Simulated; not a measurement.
# Amorphous HgSe₀.₂₂S₀.₇₈: pair distribution functions

Amorphous HgSe₀.₂₂S₀.₇₈ at 7.29 g/cm³. 64 atoms were melted at 2500 K with the Stillinger–Weber potential of Zhou and co-workers (2013) and cooled to 300 K at 5 K/ps. After that the atoms were relaxed with PBE in the fixed cell. At this density PBE finds a pressure of 1.8 GPa: the cell would rather grow. g(r) compares the number of pairs at each distance with that of a uniform spread of atoms; distances are smeared by 0.07 Å. Other pairs aren't drawn.

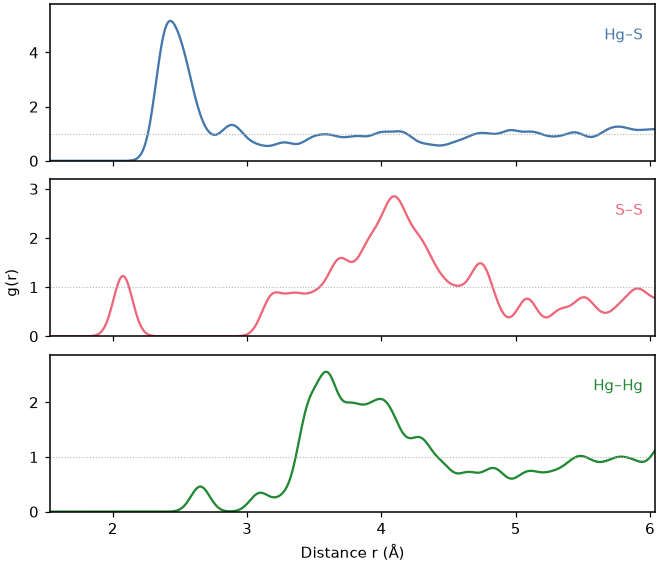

g(r) of Hg–S peaks at 2.4 Å. Counted to 3.2 Å, a Hg atom has 2.3 S neighbours on average, and 0.1 Å less or more makes that 2.2 or 2.5. Its Se neighbours aren't counted here. The curves end at 6.0 Å, half the width of the periodic box.

Unless a measurement is named, the values are calculated.

The run (relaxation of atoms, PBE, Hg32Se7S25, 64 atoms, k-mesh 1×1×1, cutoff 420 eV) took 4.9 min on 4 threads of AMD EPYC 9B14 (Zen 4), shared host.
